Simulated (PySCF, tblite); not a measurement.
# C₆H₉ClGeO₂: geometry, infrared bands and NMR shifts

What infrared bands and NMR shifts should C₆H₉ClGeO₂ (`O=C1[CH2][GeH2][CH]=CO[C@@H]1CCl`) show?

Computed with tblite 0.8.0 and PySCF 2.14.0, with density-fitted response routines of our own, on a single molecule in the gas phase. Atoms count from 0, in the outputs and in this text.

## Step 1: The starting structure

19 atoms, charge 0, multiplicity 1; geometry from: force field or distance geometry start.

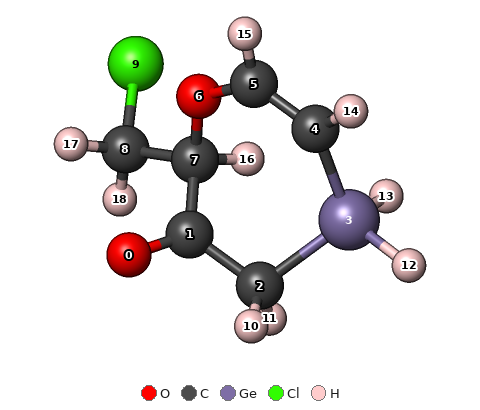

The starting geometry (oxygen red, carbon dark grey, germanium purple, chlorine green, hydrogen pink), atoms numbered; sticks join atoms by distance.

## Step 2: Relaxing the molecule with GFN2-xTB

What the job is given:

```
{"job": {"kind": "relax", "xc": "GFN2-xTB", "basis": "xTB"}, "charge": 0, "multiplicity": 1}
O     -0.815000    -0.267400     2.174500
C     -0.338400    -0.518800     1.076000
C      1.013500    -1.196600     1.022300
Ge     2.079500    -0.336200    -0.370700
C      1.555400     1.503700    -0.526000
C      0.299700     1.994800    -0.559300
O     -0.896300     1.276200    -0.414200
C     -1.044400    -0.123600    -0.180300
C     -2.535300    -0.477300    -0.101700
Cl    -3.353000    -0.131500    -1.650400
H      1.530100    -1.099900     1.989600
H      0.870900    -2.271400     0.778900
H      3.584800    -0.454600    -0.020800
H      1.804500    -1.059000    -1.711300
H      2.370700     2.218700    -0.615300
H      0.201500     3.066400    -0.674600
H     -0.634100    -0.680900    -1.049400
H     -3.035300     0.117500     0.693700
H     -2.668500    -1.550900     0.131800
```

Command:

```sh
OMP_NUM_THREADS=1 python probes_run.py task.json out
```

One launch serves the whole session: the jobs run in the order shown.

What it wrote:

```text
step      E/eV     max force
  0    -870.08131    2.700
  1    -870.23191    2.247
  2    -870.30040    0.961
  3    -870.34353    0.623
  4    -870.38887    0.522
  5    -870.40782    0.370
  6    -870.43159    0.321
  7    -870.44452    0.247
  8    -870.45573    0.236
  9    -870.46592    0.241
 10    -870.47488    0.176
 11    -870.48148    0.174
 12    -870.48675    0.188
 13    -870.49164    0.227
 14    -870.49609    0.184
 15    -870.49947    0.123
 16    -870.50202    0.120
 17    -870.50477    0.133
 18    -870.50870    0.189
 19    -870.51387    0.238
 20    -870.51921    0.212
 21    -870.52391    0.164
 22    -870.52853    0.161
 23    -870.53350    0.196
 24    -870.53849    0.236
 25    -870.54282    0.184
 26    -870.54608    0.126
 27    -870.54853    0.133
 28    -870.55064    0.129
 29    -870.55251    0.134
 30    -870.55416    0.088
 31    -870.55589    0.088
 32    -870.55796    0.122
 33    -870.56038    0.179
 34    -870.56273    0.170
 35    -870.56461    0.104
 36    -870.56612    0.098
 37    -870.56745    0.096
 38    -870.56872    0.137
 39    -870.56988    0.099
 40    -870.57120    0.077
 41    -870.57208    0.094
 42    -870.57388    0.113
 43    -870.57549    0.109
 44    -870.57709    0.098
 45    -870.57843    0.092
 46    -870.57993    0.093
 47    -870.58160    0.112
 48    -870.58311    0.092
 49    -870.58415    0.063
 50    -870.58493    0.059
 51    -870.58576    0.076
 52    -870.58677    0.090
 53    -870.58789    0.082
 54    -870.58899    0.074
 55    -870.59004    0.066
 56    -870.59103    0.081
 57    -870.59209    0.084
 58    -870.59329    0.071
 59    -870.59443    0.083
 60    -870.59561    0.102
 61    -870.59687    0.084
 62    -870.59784    0.064
 63    -870.59851    0.049
 64    -870.59902    0.048
 65    -870.59953    0.046
 66    -870.59993    0.051
 67    -870.60020    0.042
 68    -870.60041    0.029
 69    -870.60063    0.040
 70    -870.60083    0.038
 71    -870.60097    0.034
 72    -870.60109    0.026
 73    -870.60122    0.026
 74    -870.60135    0.030
 75    -870.60146    0.037
 76    -870.60152    0.024
 77    -870.60158    0.026
 78    -870.60163    0.018
 79    -870.60170    0.017
 80    -870.60174    0.013
 81    -870.60178    0.013
 82    -870.60182    0.017
 83    -870.60188    0.027
 84    -870.60196    0.031
 85    -870.60204    0.024
 86    -870.60211    0.020
 87    -870.60217    0.016
 88    -870.60223    0.018
 89    -870.60230    0.016
 90    -870.60238    0.022
 91    -870.60246    0.024
 92    -870.60253    0.017
 93    -870.60259    0.016
 94    -870.60265    0.016
 95    -870.60270    0.014
 96    -870.60275    0.013
 97    -870.60278    0.016
 98    -870.60282    0.019
 99    -870.60287    0.023
100    -870.60293    0.021
101    -870.60299    0.017
102    -870.60303    0.015
103    -870.60306    0.009
```

Relaxation path: (not every step is listed)

| step | energy from step 0 (eV) | largest force (eV/Å) |
| --- | --- | --- |
| 0 | 0.0000 | 2.6997 |
| 1 | -0.1506 | 2.2467 |
| 2 | -0.2191 | 0.9612 |
| 3 | -0.2622 | 0.6228 |
| 4 | -0.3076 | 0.5224 |
| 5 | -0.3265 | 0.3696 |
| 6 | -0.3503 | 0.3214 |
| 7 | -0.3632 | 0.2468 |
| 8 | -0.3744 | 0.2361 |
| 17 | -0.4235 | 0.1331 |
| 26 | -0.4648 | 0.1260 |
| 35 | -0.4833 | 0.1040 |
| 44 | -0.4958 | 0.0979 |
| 53 | -0.5066 | 0.0818 |
| 62 | -0.5165 | 0.0636 |
| 71 | -0.5197 | 0.0344 |
| 80 | -0.5204 | 0.0127 |
| 89 | -0.5210 | 0.0163 |
| 98 | -0.5215 | 0.0190 |
| 99 | -0.5216 | 0.0227 |
| 100 | -0.5216 | 0.0212 |
| 101 | -0.5217 | 0.0173 |
| 102 | -0.5217 | 0.0149 |
| 103 | -0.5217 | 0.0090 |

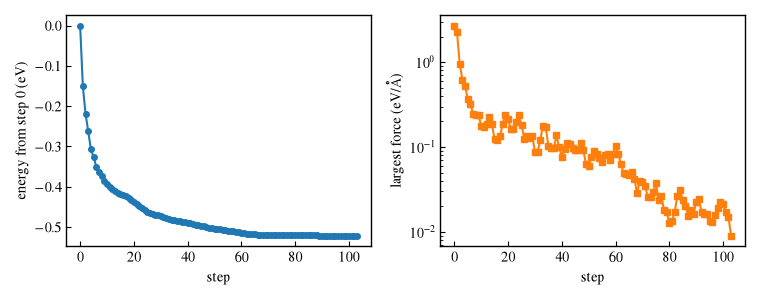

Energy and force, step by step.

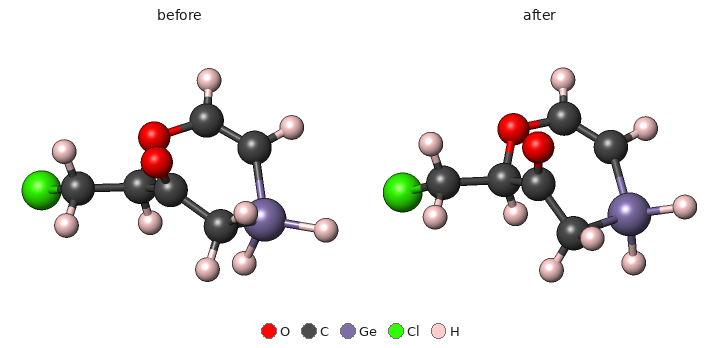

Before and after, at one scale.

Distances of close pairs at the start and the end, largest changes first:

| bond | before (Å) | after (Å) | change (Å) |
| --- | --- | --- | --- |
| C5–O6 | 1.403 | 1.341 | -0.062 |
| C2–Ge3 | 1.954 | 2.015 | +0.061 |
| C1–C7 | 1.494 | 1.543 | +0.049 |
| Ge3–H12 | 1.550 | 1.504 | -0.046 |
| C1–C2 | 1.513 | 1.476 | -0.038 |
| Ge3–H13 | 1.548 | 1.511 | -0.037 |
| C2–H11 | 1.111 | 1.087 | -0.024 |
| Ge3–C4 | 1.919 | 1.942 | +0.023 |

The next job starts from the end point, and lists it.

## Step 3: Vibrational analysis with GFN2-xTB

What the job is given:

```
{"job": {"kind": "ir", "xc": "GFN2-xTB", "basis": "xTB"}, "charge": 0, "multiplicity": 1}
O     -0.393127     0.120031     2.154912
C     -0.213650    -0.432853     1.100477
C      0.840098    -1.428349     0.825207
Ge     2.136642    -0.316316    -0.243303
C      1.434155     1.451638    -0.632955
C      0.196963     1.951516    -0.594167
O     -0.982947     1.365335    -0.346783
C     -1.011153    -0.031916    -0.158027
C     -2.465171    -0.442082     0.025212
Cl    -3.355144    -0.323689    -1.510735
H      1.277565    -1.807323     1.745112
H      0.472703    -2.248239     0.213018
H      3.413107    -0.160084     0.536205
H      2.471408    -1.085052    -1.500017
H      2.203341     2.168243    -0.889121
H      0.021038     3.003531    -0.794019
H     -0.576255    -0.528752    -1.042114
H     -2.941859     0.228742     0.739424
H     -2.537518    -1.475130     0.364213
```

What it wrote:

```text
mode    cm-1     km/mol
  1      39.9      1.04
  2      59.6      1.01
  3      77.5      2.73
  4      95.8      4.85
  5     171.4      0.57
  6     178.9      4.53
  7     243.5      5.54
  8     271.9      1.83
  9     337.9      2.84
 10     361.0      1.64
 11     439.6     27.57
 12     448.6     60.61
 13     509.4     21.78
 14     558.6     13.87
 15     591.4     11.29
 16     606.1     32.82
 17     657.3    155.39
 18     686.2      9.78
 19     738.3     46.32
 20     741.7      3.24
 21     763.0     48.02
 22     807.0     37.87
 23     830.9     29.21
 24     842.0    230.12
 25     893.6      5.95
 26     910.0      0.47
 27    1015.1     32.45
 28    1039.5     26.22
 29    1065.2     16.33
 30    1090.9     99.36
 31    1109.8    155.40
 32    1143.2     20.64
 33    1168.2     33.97
 34    1214.5      3.82
 35    1255.0     30.59
 36    1265.8     55.33
 37    1293.2      4.65
 38    1317.7     10.98
 39    1410.2      4.12
 40    1423.3      7.22
 41    1639.0    333.31
 42    1760.3    347.32
 43    1921.2    311.70
 44    1996.6    440.83
 45    2826.2     33.32
 46    2989.5      1.65
 47    2996.2     11.03
 48    3001.5      0.36
 49    3018.1     12.95
 50    3024.7      9.18
 51    3041.1     27.50
```

Which atoms move in the most intense modes:

| cm⁻¹ | km/mol | atoms |
| --- | --- | --- |
| 657 | 155.4 | H12 35 %, H13 28 %, C1 10 % |
| 842 | 230.1 | H13 41 %, H12 40 % |
| 1091 | 99.4 | C2 25 %, H10 19 %, H11 15 %, C1 12 % |
| 1110 | 155.4 | O6 29 %, H14 21 %, C7 11 %, H10 11 % |
| 1639 | 333.3 | C5 56 %, C4 39 % |
| 1760 | 347.3 | C1 61 %, O0 37 % |
| 1921 | 311.7 | H13 84 %, H12 15 % |
| 1997 | 440.8 | H12 84 %, H13 15 % |

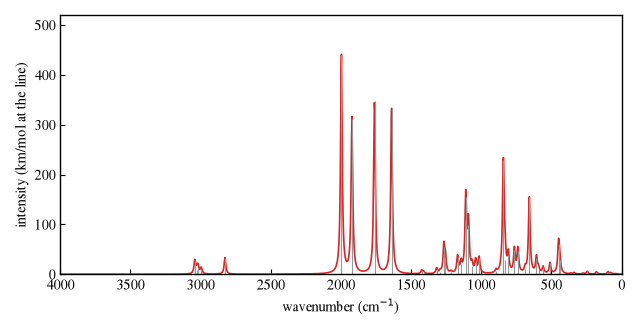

The infrared spectrum from these modes, unscaled. Lines are broadened to a width of 14 cm⁻¹ (Lorentzian).

## Step 4: Nuclear shieldings: PBE0/pcSseg-1

Settings changed since step 3:

```diff
@@ -1,2 +1,2 @@
-{"job": {"kind": "ir", "xc": "GFN2-xTB", "basis": "xTB"}, "charge": 0, "multiplicity": 1}
+{"job": {"kind": "nmr", "xc": "PBE0", "basis": "pcSseg-1"}, "charge": 0, "multiplicity": 1}
 O     -0.393127     0.120031     2.154912
```

Level: GIAO PBE0/pcSseg-1 NMR shielding, non-relativistic, gas phase.

What it wrote:

```text
coarse grid: 77424 points
cycle   1  E = -2920.3216224863  dE =  9.685e-01  |g| = 1.262e+00  |ddm| = 4.190e+00
cycle   2  E = -2919.7709223238  dE =  5.507e-01  |g| = 2.080e+00  |ddm| = 2.911e+00
cycle   3  E = -2920.5041930945  dE = -7.333e-01  |g| = 4.381e-01  |ddm| = 2.401e+00
cycle   4  E = -2920.5374668552  dE = -3.327e-02  |g| = 1.050e-01  |ddm| = 3.744e-01
cycle   5  E = -2920.5390486717  dE = -1.582e-03  |g| = 2.254e-02  |ddm| = 8.030e-02
cycle   6  E = -2920.5391413925  dE = -9.272e-05  |g| = 9.084e-03  |ddm| = 2.127e-02
cycle   7  E = -2920.5391552802  dE = -1.389e-05  |g| = 1.878e-03  |ddm| = 7.602e-03
cycle   8  E = -2920.5391559161  dE = -6.359e-07  |g| = 5.912e-04  |ddm| = 2.231e-03
final grid: 162800 points
cycle   9  E = -2920.5392236208  dE =  5.247e-08  |g| = 1.042e-03  |ddm| = 3.063e-03
cycle  10  E = -2920.5392229753  dE =  6.456e-07  |g| = 2.088e-03  |ddm| = 2.453e-03
cycle  11  E = -2920.5392238418  dE = -8.665e-07  |g| = 1.433e-04  |ddm| = 1.667e-03
cycle  12  E = -2920.5392238460  dE = -4.185e-09  |g| = 2.334e-05  |ddm| = 1.254e-04
cycle  13  E = -2920.5392238461  dE = -1.028e-10  |g| = 8.893e-06  |ddm| = 2.760e-05
converged SCF energy = -2920.5392238461

GIAO shielding tensors (ppm)
atom      isotropic    diamagn.    paramagn.     s11        s22        s33       span
  0 O     -290.549     400.501    -691.049   -834.490   -403.585    366.429   1200.919
  1 C      -17.608     250.446    -268.054   -114.387    -33.792     95.355    209.741
  2 C      147.274     256.608    -109.334    106.735    146.675    188.413     81.677
  3 Ge    1514.796    2752.861   -1238.065   1481.084   1510.445   1552.860     71.776
  4 C       99.308     262.509    -163.201     13.426    113.595    170.902    157.476
  5 C       21.153     246.365    -225.212    -96.388     55.725    104.122    200.510
  6 O      161.028     396.649    -235.621     64.751    169.918    248.415    183.664
  7 C      100.273     252.876    -152.603     91.724    100.164    108.931     17.207
  8 C      136.343     243.431    -107.087    111.689    136.672    160.670     48.981
  9 Cl     861.976    1144.880    -282.904    669.340    826.221   1090.368    421.029
 10 H       29.006      30.539      -1.533     24.222     27.126     35.670     11.448
 11 H       28.722      31.804      -3.083     25.034     27.913     33.219      8.186
 12 H       27.455      28.350      -0.895     20.619     21.606     40.139     19.520
 13 H       27.029      28.253      -1.224     20.849     21.287     38.952     18.103
 14 H       27.342      30.138      -2.796     23.247     27.549     31.228      7.981
 15 H       24.415      28.415      -4.000     20.155     25.210     27.881      7.726
 16 H       27.368      33.721      -6.353     22.433     26.970     32.699     10.266
 17 H       27.655      28.335      -0.681     21.920     27.802     33.243     11.323
 18 H       28.159      28.082       0.077     22.265     28.943     33.269     11.005
```

It took 2.4 min on 1 thread of Arm Neoverse N1, shared host; peak memory 1.1 GiB.

The references, computed at this level on geometries of the same kind, shield at (ppm): 1H TMS 31.72, 13C TMS 186.9, 17O H2O 336.1, 73Ge GeMe4 1331, 35Cl HCl 950. Their shielding less the atom's gives the shift. The references are single molecules in the gas phase, so shifts against H2O, NH3, PH3, H3PO4 or CFCl3 are not on the usual liquid scales and can be off by tens of ppm.

| atoms | environment | σ (ppm) | δ (ppm) |
| --- | --- | --- | --- |
| C1 | ketone carbonyl carbon | -17.6 | 204.5 |
| C5 | alkene carbon bearing oxygen | 21.2 | 165.8 |
| C4 | β carbon of an enol-ether or enamine type C=C | 99.3 | 87.6 |
| C7 | sp3 CH bonded to O, α to a carbonyl | 100.3 | 86.7 |
| C8 | sp3 CH2 bonded to Cl | 136.3 | 50.6 |
| C2 | sp3 CH2 bonded to Ge, α to a carbonyl | 147.3 | 39.7 |
| H15 | hydrogen on an alkene carbon bearing oxygen | 24.41 | 7.30 |
| H13 | hydrogen on a germanium bonded to 2 C, in a 7-membered ring | 27.03 | 4.69 |
| H14 | hydrogen on a β carbon of an enol-ether or enamine type C=C | 27.34 | 4.38 |
| H16 | hydrogen on an sp3 CH bonded to O, α to a carbonyl | 27.37 | 4.35 |
| H12 | hydrogen on a germanium bonded to 2 C, in a 7-membered ring | 27.45 | 4.26 |
| H17 | hydrogen on an sp3 CH2 bonded to Cl | 27.65 | 4.06 |
| H18 | hydrogen on an sp3 CH2 bonded to Cl | 28.16 | 3.56 |
| H11 | hydrogen on an sp3 CH2 bonded to Ge, α to a carbonyl | 28.72 | 3.00 |
| H10 | hydrogen on an sp3 CH2 bonded to Ge, α to a carbonyl | 29.01 | 2.71 |
| O0 | ketone oxygen | -290.5 | 626.6 |
| O6 | ether oxygen | 161.0 | 175.1 |
| Ge3 | germanium bonded to 2 C, 2 H, in a 7-membered ring | 1515 | -184 |
| Cl9 | chlorine bonded to C | 862 | 88 |

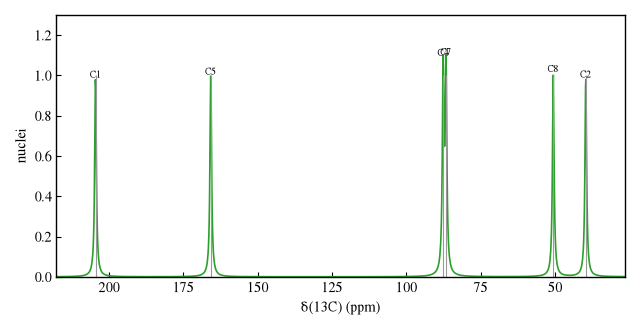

13C lines at the computed shifts, without couplings. Lines are broadened to a width of 0.66 ppm (Lorentzian).

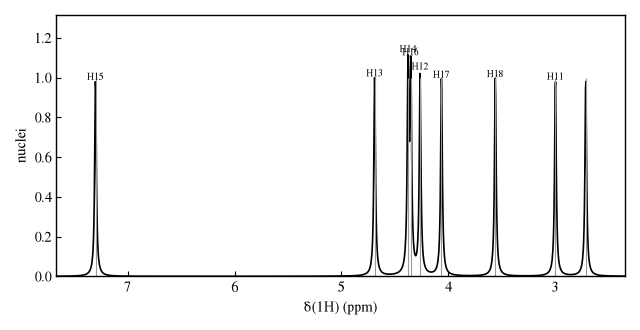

1H lines at the computed shifts, without couplings. Lines are broadened to a width of 0.02 ppm (Lorentzian).

The run also stored atomic charges by several schemes (e):

| atoms | Mulliken | IAO | Hirshfeld | ESP fit |
| --- | --- | --- | --- | --- |
| O0 | -0.34 | -0.41 | -0.23 | -0.46 |
| C1 | 0.19 | 0.36 | 0.14 | 0.61 |
| C2 | -0.42 | -0.55 | -0.15 | -0.64 |
| Ge3 | 0.49 | 0.64 | 0.35 | 0.63 |
| C4 | -0.57 | -0.52 | -0.19 | -0.61 |
| C5 | 0.24 | 0.09 | 0.04 | 0.12 |
| O6 | -0.43 | -0.30 | -0.09 | -0.25 |
| C7 | 0.00 | 0.03 | 0.03 | 0.11 |
| C8 | -0.12 | -0.24 | -0.04 | -0.49 |
| Cl9 | -0.14 | -0.10 | -0.07 | -0.09 |

Mulliken charges:

O0 -0.34; C1 0.19; C2 -0.42; Ge3 0.49; C4 -0.57; C5 0.24; O6 -0.43; C7 0.00; C8 -0.12; Cl9 -0.14; H10 0.16; H11 0.16; H12 0.01; H13 0.00; H14 0.13; H15 0.12; H16 0.15; H17 0.19; H18 0.17

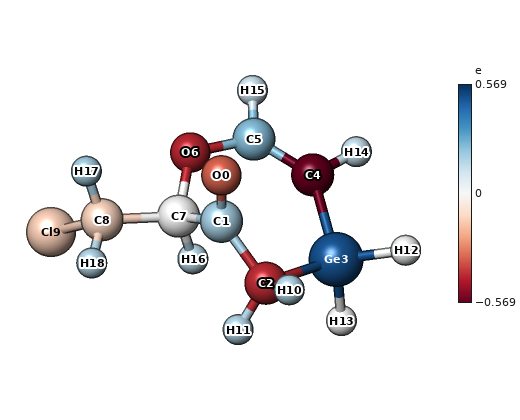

Mulliken charges, as colours on the atoms.

Mayer bond orders: O0–C1 2.02, C1–C2 1.00, C2–Ge3 0.86, Ge3–C4 0.90, C4–C5 1.77, C5–O6 1.09, O6–C7 0.86, C7–C8 1.00, C8–Cl9 1.01, C7–C1 0.87.

Ring of atoms C1, C2, Ge3, C4, C5, O6, C7: NICS(0) -3.2, NICS(1) -3.7, NICS(1)zz 1.8 ppm (means of both faces).

Orbitals, density, ELF and potential are computed afterwards from the orbital file.

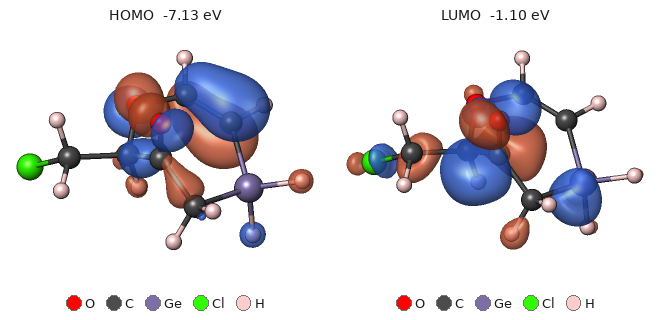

PBE0/pcSseg-1 orbitals near the gap, drawn at the value that encloses 70 % of each; the two colours are the two signs.

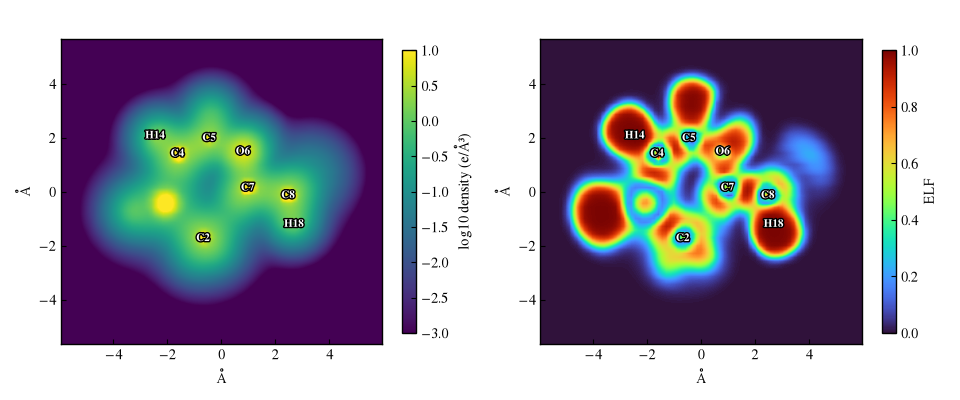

Density (left) and ELF (right) in a plane through or near 8 of the atoms.

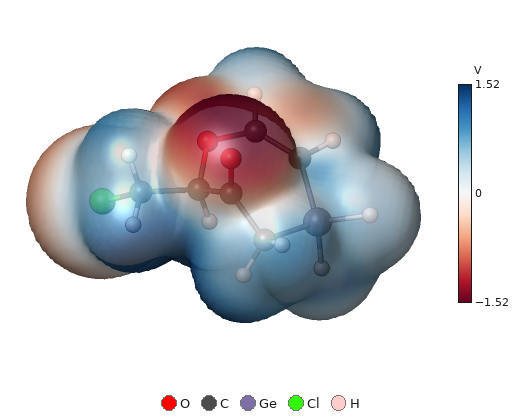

Electrostatic potential on the surface of density 0.002 e/bohr³; red is low, blue high. It runs from -1.52 V near O0 to 1.49 V near H18.

## Step 5: Summary of results

| quantity | value |
| --- | --- |
| strongest single infrared mode (GFN2-xTB) | 1997 cm⁻¹, 441 km/mol |
| zero-point energy (GFN2-xTB) | 82.8 kcal/mol |
| 13C shifts against TMS (PBE0/pcSseg-1) | 204.5, 165.8, 87.6, 86.7, 50.6, 39.7 ppm |
| 1H shifts against TMS (PBE0/pcSseg-1) | 7.30, 4.69, 4.38, 4.35, 4.26, 4.06, 3.56, 3.00, 2.71 ppm |
| 17O shifts against H2O (PBE0/pcSseg-1) | 626.6, 175.1 ppm |
| 73Ge shifts against GeMe4 (PBE0/pcSseg-1) | -184 ppm |
| 35Cl shifts against HCl (PBE0/pcSseg-1) | 88 ppm |
| surface potential, least and greatest | -1.52 V and 1.49 V |

**Reading.** Over 103 steps the energy fell by 0.522 eV; of the close pairs, C5–O6 changed most, 1.403 to 1.341 Å. All 51 modes are real, so the xTB geometry is a minimum. The strongest single mode, at 1997 cm⁻¹, moves mainly H12. Unscaled tight-binding wavenumbers are off by several per cent, some by more. Its intensities can rank the bands wrongly. The most deshielded carbon is C1 (ketone carbonyl carbon), at 204.5 ppm: the double bond to the heteroatom, with no lone-pair donor beside it, deshields it most. H15 (hydrogen on an alkene carbon bearing oxygen) lies farthest downfield among hydrogen, at 7.30 ppm; attached to an sp2 carbon and in the plane of the double bond. At PBE0/pcSseg-1: The largest span, 1201 ppm, is at O0, where the paramagnetic term is -691 ppm. By nearest atom (PBE0/pcSseg-1), the HOMO sits on C4 31 %; O6 20 % and the LUMO on C1 38 %; O0 27 %. Spin-orbit coupling is left out, which matters for shieldings and couplings at and beside the heavy atoms.
